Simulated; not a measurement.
AlCl₃H₃N

```xyz
8

Al   -0.5133    0.7452   -0.4486
N     0.5264   -0.7655    0.4604
Cl   -0.7448   -0.0533   -2.4315
Cl   -2.2834    0.8143    0.7701
H     1.4328   -0.4348    0.8071
Cl    0.8682    2.3780   -0.2272
H     0.0085   -1.1458    1.2594
H     0.7057   -1.5379   -0.1896
```

Level of theory: RKS B3LYP/cc-pVDZ.

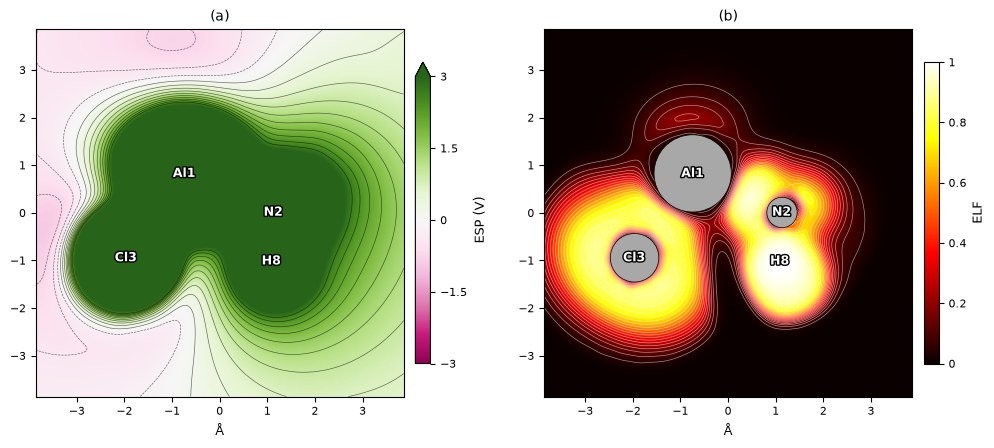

Figure 1. (a) electrostatic potential; (b) electron localisation function on the plane of atoms Al1, N2 and H8. Grey discs cover the atomic cores in the ELF map.

Question: What do the fields say about this system?

Answer: The section cuts through Al, N, Cl and H sites. Al–N (2.05 Å): the ELF peaks at about 0.95 in the valence shell of N, 0.7 Å from its nucleus, and is about 0.75 at the midpoint. Al–Cl (2.15 Å): the ELF peaks at about 0.85 in the valence shell of Cl, 0.9 Å from its nucleus, and is about 0.80 at the midpoint. N–H (1.03 Å): the ELF climbs to about 1 towards the hydrogen, as it does in any bond to H: an ordinary covalent bond to hydrogen. The ELF also peaks beside Cl3, away from the bonds: lone-pair regions. In this plane, outside the dense part of the molecule, the potential is most negative (−0.9 V) near Cl3.

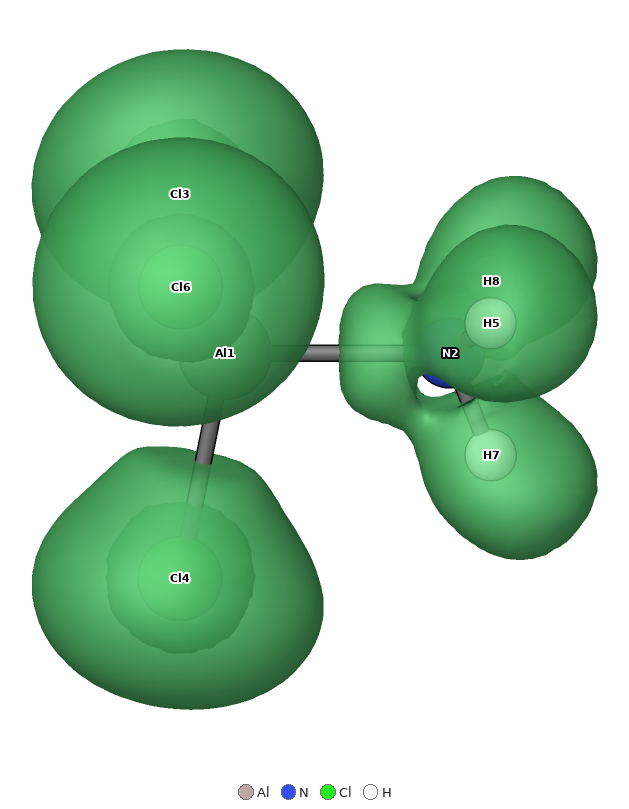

Figure 2. Isosurface of the electron localisation function at 0.75 (green), seen from one side. Core shells and regions of very low density are left out.

Question: What do the ELF domains correspond to?

Answer: The surface consists of three regions on Cl in which the atom's valence shell and bonds are merged and one joined region spread over several atoms (H, N), in which their bonds and any lone pairs are merged.

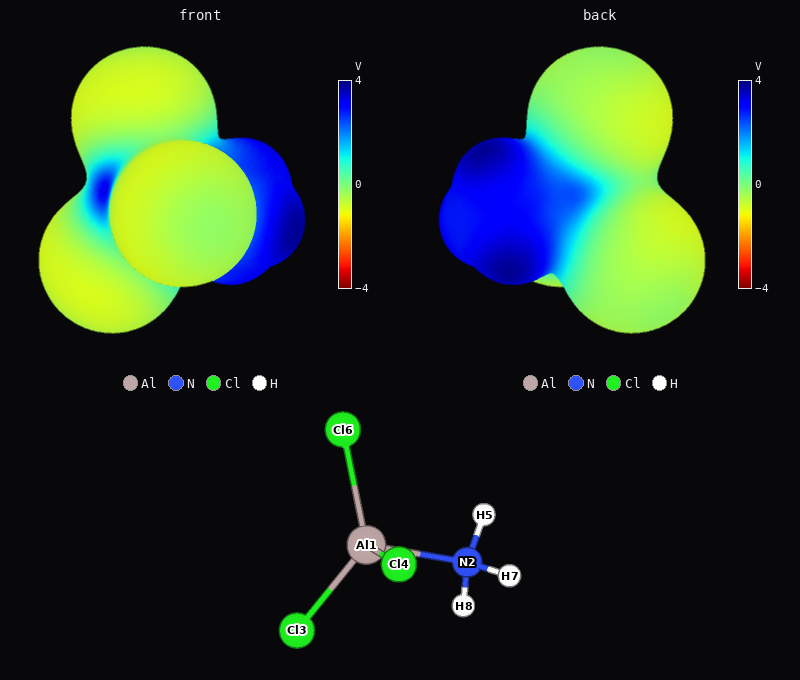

Figure 3. The electrostatic potential painted on the density surface at 0.004 e/bohr³, seen from the front and from behind; red is negative and blue positive. The bare structure is drawn below in the same view.

Question: Where is the surface potential most negative and most positive?

Answer: The most negative region (about −0.9 V) lies over Cl3, Cl4 and Cl6, the most positive (about +3.8 V) over H5, H7 and H8.

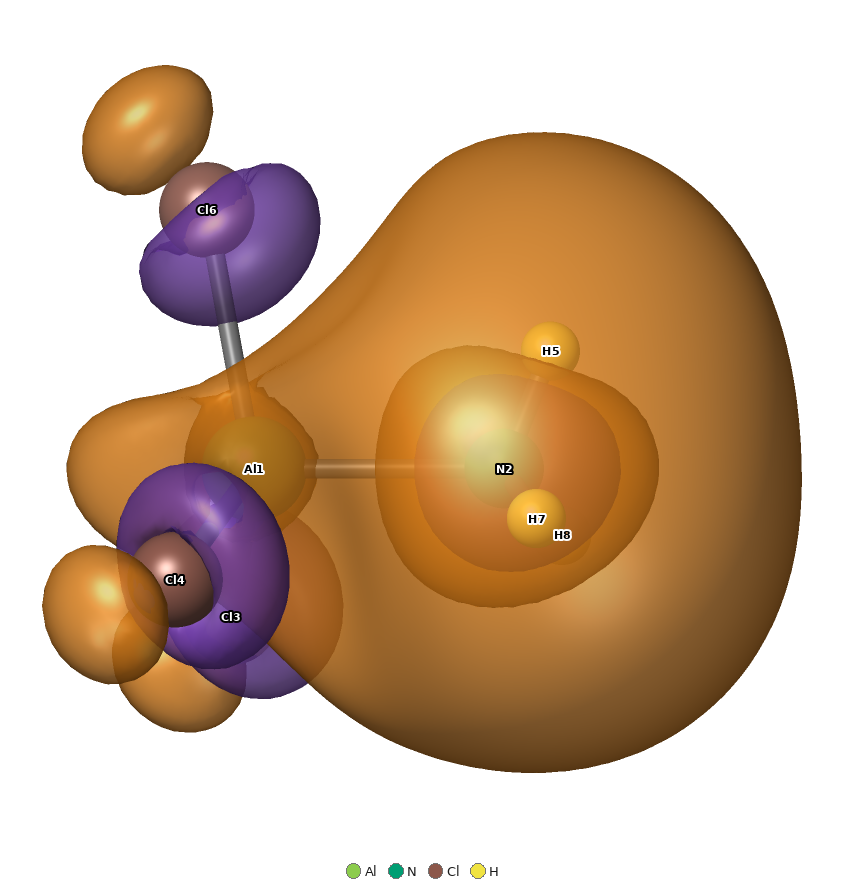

Figure 4. The LUMO at ±0.06 Å⁻³ᐟ² (orange and purple are the two phases), seen across its widest extent.

Question: What is the character of this orbital?

Answer: It lies mainly on N2 (about 20 %), H5 (about 15 %), H7 (about 15 %), H8 (about 15 %) and Al1 (about 15 %). Its energy is −0.48 eV.

Timing: the B3LYP/cc-pVDZ relaxation behind this (8 atoms in its input) took 26 s (wall time) on 2 threads of Intel Xeon 6975P-C (Granite Rapids), with a peak memory of 0.28 GiB. Command: `dft run input.yaml --threads 2 --pin off --max-ram 3072MiB --backend cpu --events-out ev --progress --plain --runs-dir out`. The host was shared, so the time is rough. The program was a development build.
